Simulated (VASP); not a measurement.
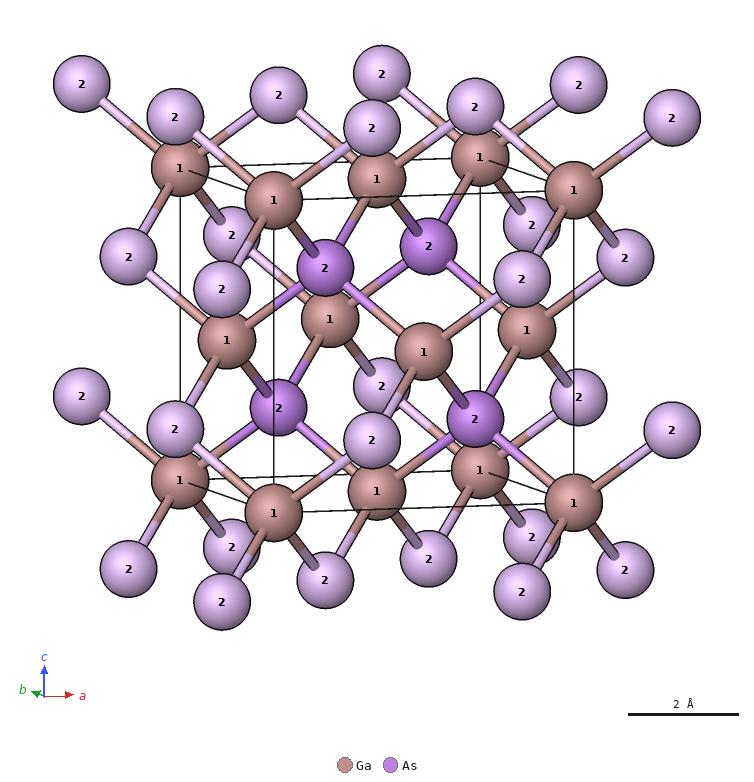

Fig. 1: The structure as given in the input (ball-and-stick view of the cell 4 times as large as that of the calculation, set on its symmetry axes, seen slightly off an axis; neighbours outside the cell are drawn fainter; atoms are numbered from 1 in the order of the input). Near neighbours in the crystal (not all of them lie inside the picture): Ga has 4 As at 2.49 Å; As has 4 Ga at 2.49 Å.

# GaAs: geometry relaxation

- system: GaAs (F-43m, 2 atoms in the cell)
- method: DFT, plane waves, PAW, settings varied from a r2SCAN run (VASP 6.6.1)

The structure was built on a prototype by a generator. The geometry comes from this level: PBE.

OSZICAR
```
N       E                     dE             d eps       ncg     rms          rms(c)
DAV:   1     0.696115984538E+02    0.69612E+02   -0.96777E+03   984   0.167E+03
DAV:   2    -0.219493605906E+02   -0.91561E+02   -0.87132E+02  1064   0.340E+02
DAV:   3    -0.290262580397E+02   -0.70769E+01   -0.70538E+01  1160   0.714E+01
DAV:   4    -0.291351279137E+02   -0.10887E+00   -0.10885E+00  1152   0.976E+00
DAV:   5    -0.291366581889E+02   -0.15303E-02   -0.15302E-02  1152   0.106E+00    0.303E+00
DAV:   6    -0.270407408643E+02    0.20959E+01   -0.50638E-01  1016   0.128E+01    0.184E+00
DAV:   7    -0.270345181794E+02    0.62227E-02   -0.15363E-01  1096   0.330E+00    0.822E-01
DAV:   8    -0.270382318587E+02   -0.37137E-02   -0.78962E-03  1184   0.717E-01    0.300E-01
DAV:   9    -0.270386975155E+02   -0.46566E-03   -0.12710E-03  1120   0.410E-01    0.469E-02
DAV:  10    -0.270387108306E+02   -0.13315E-04   -0.11776E-04  1152   0.778E-02    0.229E-02
DAV:  11    -0.270387065896E+02    0.42409E-05   -0.15634E-05  1104   0.287E-02    0.207E-03
DAV:  12    -0.270387062289E+02    0.36069E-06   -0.50250E-07  1160   0.104E-02    0.889E-04
DAV:  13    -0.270387080798E+02   -0.18508E-05   -0.74429E-08  1128   0.275E-03    0.393E-04
DAV:  14    -0.270387082342E+02   -0.15440E-06   -0.18793E-08  1184   0.229E-03    0.595E-05
DAV:  15    -0.270387081527E+02    0.81445E-07   -0.57447E-10   800   0.311E-04    0.239E-05
DAV:  16    -0.270387081405E+02    0.12188E-07   -0.11467E-10   576   0.128E-04    0.975E-06
DAV:  17    -0.270387081414E+02   -0.86948E-09   -0.35564E-11   576   0.807E-05
   1 F= -.26743050E+02 E0= -.26743050E+02  d E =-.267430E+02
       N       E                     dE             d eps       ncg     rms          rms(c)
DAV:   1    -0.279732124114E+02   -0.93450E+00   -0.10264E+01  1176   0.537E+01    0.579E+00
DAV:   2    -0.272365284515E+02    0.73668E+00   -0.12160E+00  1144   0.354E+01    0.257E+00
DAV:   3    -0.270611514824E+02    0.17538E+00   -0.12639E-01  1168   0.744E+00    0.698E-01
DAV:   4    -0.270392182555E+02    0.21933E-01   -0.23097E-02  1048   0.163E+00    0.106E-01
DAV:   5    -0.270388060811E+02    0.41217E-03   -0.98019E-04  1152   0.385E-01    0.777E-02
DAV:   6    -0.270386104553E+02    0.19563E-03   -0.13606E-04  1152   0.141E-01    0.195E-02
DAV:   7    -0.270386057562E+02    0.46991E-05   -0.27714E-05  1048   0.367E-02    0.117E-02
DAV:   8    -0.270385960317E+02    0.97245E-05   -0.36199E-06   992   0.157E-02    0.102E-03
DAV:   9    -0.270385980079E+02   -0.19762E-05   -0.25961E-07  1184   0.533E-03    0.126E-03
DAV:  10    -0.270385982508E+02   -0.24289E-06   -0.30228E-08  1104   0.312E-03    0.127E-04
DAV:  11    -0.270385983708E+02   -0.11993E-06   -0.29030E-09  1120   0.576E-04    0.500E-05
DAV:  12    -0.270385984035E+02   -0.32715E-07   -0.19994E-10   608   0.183E-04    0.384E-05
DAV:  13    -0.270385984145E+02   -0.10997E-07   -0.48618E-11   568   0.722E-05    0.568E-06
DAV:  14    -0.270385984134E+02    0.10937E-08   -0.88970E-12   520   0.341E-05    0.155E-06
DAV:  15    -0.270385984151E+02   -0.17717E-08   -0.11590E-12   528   0.207E-05    0.102E-06
DAV:  16    -0.270385984142E+02    0.93314E-09    0.95286E-14   504   0.187E-05
   2 F= -.26765381E+02 E0= -.26765381E+02  d E =-.223318E-01
       N       E                     dE             d eps       ncg     rms          rms(c)
DAV:   1    -0.271463144335E+02   -0.10772E+00   -0.11437E+00  1184   0.205E+01    0.178E+00
DAV:   2    -0.270747084702E+02    0.71606E-01   -0.10080E-01  1152   0.657E+00    0.848E-01
DAV:   3    -0.270546764708E+02    0.20032E-01   -0.21628E-02  1168   0.304E+00    0.164E-01
DAV:   4    -0.270528281939E+02    0.18483E-02   -0.30410E-03  1208   0.884E-01    0.391E-02
DAV:   5    -0.270528430629E+02   -0.14869E-04   -0.15876E-04  1184   0.178E-01    0.324E-02
DAV:   6    -0.270528381503E+02    0.49126E-05   -0.55070E-05  1208   0.946E-02    0.704E-03
DAV:   7    -0.270528323488E+02    0.58015E-05   -0.99586E-06  1416   0.492E-02    0.823E-03
DAV:   8    -0.270528371168E+02   -0.47680E-05   -0.82399E-07   984   0.902E-03    0.375E-04
DAV:   9    -0.270528363347E+02    0.78211E-06   -0.60526E-08  1256   0.326E-03    0.490E-04
DAV:  10    -0.270528361418E+02    0.19288E-06   -0.63939E-09  1008   0.695E-04    0.960E-05
DAV:  11    -0.270528361622E+02   -0.20424E-07   -0.44127E-10   672   0.251E-04    0.736E-06
DAV:  12    -0.270528361572E+02    0.49786E-08   -0.70919E-11   520   0.955E-05    0.743E-06
DAV:  13    -0.270528361554E+02    0.18417E-08   -0.19660E-11   496   0.661E-05    0.271E-06
DAV:  14    -0.270528361585E+02   -0.30973E-08   -0.89707E-12   496   0.453E-05    0.261E-06
DAV:  15    -0.270528361581E+02    0.35925E-09   -0.26643E-12   480   0.178E-05
   3 F= -.26772570E+02 E0= -.26772570E+02  d E =-.295202E-01
```

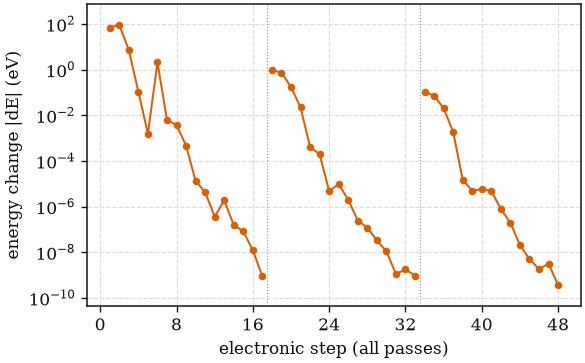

Fig. 2: Convergence of the self-consistent field: energy change |dE| against the electronic step. Each stretch between dotted lines is the SCF of one geometry step of a relaxation. The 3 ionic steps take 15 to 17 electronic steps each. The density is held fixed in the first few steps, and dE rises again when its update begins.

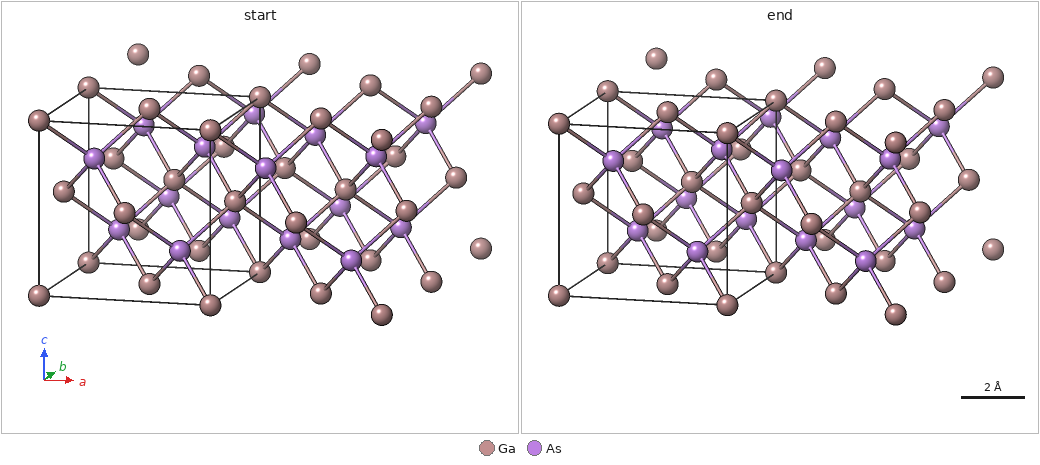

Fig. 3: Before (left) and after (right) the relaxation, at one scale (ball-and-stick view of the cell 4 times as large as that of the calculation, set on its symmetry axes, repeated 2 × 2 × 1, seen slightly off an axis). The atoms keep their places relative to the cell (all moves are under 0.005 Å). The drawn cell changes as follows: a = b = c 5.744 → 5.642 Å (−1.8 %); the volume changes by −5.2 %. Among the contacts that change: Ga1–As2 2.487 → 2.443 Å. The space group stays F-43m (No. 216). (Atoms are counted from 1 in the order of the input.)

Parts of OUTCAR
```
k-points           NKPTS =     29   k-points in BZ     NKDIM =     29   number of bands    NBANDS=     16

   NELECT =      18.0000    total number of electrons

   dimension x,y,z NGX =    32 NGY =   32 NGZ =   32
   dimension x,y,z NGXF=    64 NGYF=   64 NGZF=   64

  energy-cutoff  :      600.00
  volume of cell :       44.90
      direct lattice vectors                 reciprocal lattice vectors
     0.000000000  2.821091591  2.821091591    -0.177236358  0.177236358  0.177236358
     2.821091591  0.000000000  2.821091591     0.177236358 -0.177236358  0.177236358
     2.821091591  2.821091591  0.000000000     0.177236358  0.177236358 -0.177236358

 k-points in reciprocal lattice and weights: KPOINTS created by Atomic Simulation Env
   0.00000000  0.00000000  0.00000000       0.002
   0.12500000  0.00000000  0.00000000       0.016
   0.25000000  0.00000000  0.00000000       0.016
   0.37500000  0.00000000  0.00000000       0.016
   0.50000000  0.00000000  0.00000000       0.008
   0.12500000  0.12500000  0.00000000       0.012
   0.25000000  0.12500000  0.00000000       0.047
   0.37500000  0.12500000  0.00000000       0.047
   0.50000000  0.12500000  0.00000000       0.047
  -0.37500000  0.12500000  0.00000000       0.047
  -0.25000000  0.12500000  0.00000000       0.047
  -0.12500000  0.12500000  0.00000000       0.023
   0.25000000  0.25000000  0.00000000       0.012
   0.37500000  0.25000000  0.00000000       0.047
   0.50000000  0.25000000  0.00000000       0.047
  -0.37500000  0.25000000  0.00000000       0.047
  -0.25000000  0.25000000  0.00000000       0.023
   0.37500000  0.37500000  0.00000000       0.012
   0.50000000  0.37500000  0.00000000       0.047
  -0.37500000  0.37500000  0.00000000       0.023
   0.50000000  0.50000000  0.00000000       0.006
   0.37500000  0.25000000  0.12500000       0.047
   0.50000000  0.25000000  0.12500000       0.094
  -0.37500000  0.25000000  0.12500000       0.047
   0.50000000  0.37500000  0.12500000       0.047
  -0.37500000  0.37500000  0.12500000       0.094
  -0.25000000  0.37500000  0.12500000       0.047
  -0.37500000  0.50000000  0.12500000       0.023
  -0.25000000  0.50000000  0.25000000       0.012

 E-fermi :   4.2003

 k-point     1 :       0.0000    0.0000    0.0000
  band No.  band energies     occupation
      1     -11.5110      2.00000
      2     -11.5110      2.00000
      3     -11.5110      2.00000
      4     -11.4195      2.00000
      5     -11.4195      2.00000
      6      -9.5186      2.00000
      7       3.7376      2.00000
      8       3.7376      2.00000
      9       3.7376      2.00000
     10       4.7829      0.00000
     11       7.7792      0.00000
     12       7.7793      0.00000
     13       7.7793      0.00000
     14      12.0090      0.00000
     15      14.3830      0.00000
     16      14.3830      0.00000

 k-point     2 :       0.1250    0.0000    0.0000
  band No.  band energies     occupation
      1     -11.5269      2.00000
      2     -11.5071      2.00000
      3     -11.5071      2.00000
      4     -11.4196      2.00000
      5     -11.4196      2.00000
      6      -9.3243      2.00000
      7       1.8267      2.00000
      8       3.4927      2.00000
      9       3.4927      2.00000
     10       5.7464      0.00000
     11       8.1429      0.00000
     12       8.1430      0.00000
     13       8.3178      0.00000
     14      12.9531      0.00000
     15      13.5380      0.00000
     16      13.5380      0.00000

 k-point     3 :       0.2500    0.0000    0.0000
  band No.  band energies     occupation
      1     -11.5609      2.00000
      2     -11.4986      2.00000
      3     -11.4986      2.00000
      4     -11.4191      2.00000
      5     -11.4191      2.00000
      6      -8.7832      2.00000
      7      -0.4692      2.00000
      8       3.0307      2.00000
      9       3.0307      2.00000
     10       5.5819      0.00000
     11       8.6866      0.00000
     12       8.6867      0.00000
     13      10.2230      0.00000
     14      13.3013      0.00000
     15      13.3013      0.00000
     16      13.3556      0.00000

 k-point     4 :       0.3750    0.0000    0.0000
  band No.  band energies     occupation
      1     -11.5904      2.00000
      2     -11.4916      2.00000
      3     -11.4916      2.00000
      4     -11.4170      2.00000
      5     -11.4170      2.00000
      6      -8.0597      2.00000
      7      -2.3165      2.00000
      8       2.6722      2.00000
      9       2.6723      2.00000
     10       5.2447      0.00000
     11       8.7796      0.00000
     12       8.7796      0.00000
     13      11.9380      0.00000
     14      13.4273      0.00000
     15      14.5394      0.00000
     16      14.5394      0.00000

 k-point     5 :       0.5000    0.0000    0.0000
  band No.  band energies     occupation
      1     -11.6017      2.00000
      2     -11.4892      2.00000
      3     -11.4892      2.00000
      4     -11.4155      2.00000
      5     -11.4155      2.00000
      6      -7.6470      2.00000
      7      -3.1131      2.00000
      8       2.5430      2.00000
      9       2.5431      2.00000
     10       5.1173      0.00000
     11       8.7261      0.00000
     12       8.7262      0.00000
     13      12.0384      0.00000
     14      14.9278      0.00000
     15      16.3326      0.00000
     16      16.3326      0.00000

 [... the levels of 23 k-points are left out ...]

 k-point    29 :      -0.2500    0.5000    0.2500
  band No.  band energies     occupation
      1     -11.6225      2.00000
      2     -11.4760      2.00000
      3     -11.4617      2.00000
      4     -11.4316      2.00000
      5     -11.4149      2.00000
      6      -6.8013      2.00000
      7      -3.0870      2.00000
      8       0.0660      2.00000
      9       0.2736      2.00000
     10       8.7869      0.00000
     11       8.8052      0.00000
     12       9.6642      0.00000
     13      10.2205      0.00000
     14      15.6220      0.00000
     15      16.6422      0.00000
     16      17.9327      0.00000

  Total        0.2897609      0.2897609      0.2897609      0.0000000     -0.0000000      0.0000000
  in kB       10.3387678     10.3387678     10.3387678      0.0000000     -0.0000000      0.0000000
  external PRESSURE =       0.3387678 kB  Pullay stress =      10.0000000 kB

 POSITION                                       TOTAL-FORCE (eV/Angst)
 -----------------------------------------------------------------------------------
      0.00000      0.00000      0.00000        -0.000000     -0.000000     -0.000000
      1.41055      1.41055      1.41055         0.000000      0.000000      0.000000
 -----------------------------------------------------------------------------------
    total drift:                                0.000009      0.000009      0.000009

  FREE ENERGIE OF THE ION-ELECTRON SYSTEM (eV)
  ---------------------------------------------------
  free  energy   TOTEN  =       -27.0528361581 eV

  energy  without entropy=      -27.0528361581  energy(sigma->0) =      -27.05283616
```

CONTCAR
```
Ga As
   1.00000000000000
     0.0000000000000000    2.8210915907025003    2.8210915907025003
     2.8210915907025003    0.0000000000000000    2.8210915907025003
     2.8210915907025003    2.8210915907025003    0.0000000000000000
  Ga              As
     1     1
Direct
     0.0000000000000000    0.0000000000000000    0.0000000000000000
     0.2500000000000000    0.2500000000000000    0.2500000000000000

  0.00000000E+00  0.00000000E+00  0.00000000E+00
  0.00000000E+00  0.00000000E+00  0.00000000E+00
```

This output came from the following input.

INCAR
```
ENCUT = 600.000000
SIGMA = 0.020000
EDIFFG = -5.00e-03
ALGO = Normal
METAGGA = R2SCAN
PREC = Accurate
IBRION = 2
ISIF = 3
ISMEAR = -1
NBANDS = 16
NSW = 40
LASPH = .TRUE.
LCHARG = .FALSE.
LWAVE = .FALSE.
LREAL = .FALSE.
PSTRESS = 10
EDIFF = 1e-09
NELM = 61
```

KPOINTS
```
KPOINTS created by Atomic Simulation Environment
0
Gamma
8 8 8
0 0 0
```

POSCAR
```
Ga As
 1.0000000000000000
     0.0000000000000000    2.8718185906432154    2.8718185906432154
     2.8718185906432154    0.0000000000000000    2.8718185906432154
     2.8718185906432154    2.8718185906432154    0.0000000000000000
 Ga  As
   1   1
Cartesian
  0.0000000000000000  0.0000000000000000  0.0000000000000000
  1.4359092953216077  1.4359092953216077  1.4359092953216077
```

Run as:
```bash
mpirun -np 1 vasp_std
```

Summary

```json
{"quantity": "outcome", "value": "converged"}
{"quantity": "space group (tolerance 0.01 Å)", "value": "F-43m (216)"}
{"quantity": "electrons treated", "value": "18"}
{"quantity": "free energy", "value": "−27.0528 eV"}
{"quantity": "Fermi energy", "value": "4.200 eV"}
{"quantity": "pressure", "value": "1.03 GPa"}
{"quantity": "final volume", "value": "44.90 Å³"}
{"quantity": "largest force (length of the vector) at the end", "value": "under 0.001 eV/Å"}
{"quantity": "final cell", "value": "a = 3.990 Å, b = 3.990 Å, c = 3.990 Å, α = 60.00°, β = 60.00°, γ = 60.00°"}
{"quantity": "hardware", "value": "1 CPU thread, shared host"}
{"quantity": "wall time", "value": "6 min"}
{"quantity": "peak memory", "value": "0.21 GiB"}
```

Remarks

Settings chosen away from the usual ones: PSTRESS = 10; EDIFF = 1e-09; NELM = 61. The volume changed by more than 5 % on the plane waves of the start, so the result carries a basis error; a second relaxation from the end is advised.

Hardware used: one MPI rank of Intel Xeon Platinum 8488C. The machine was shared with other jobs.
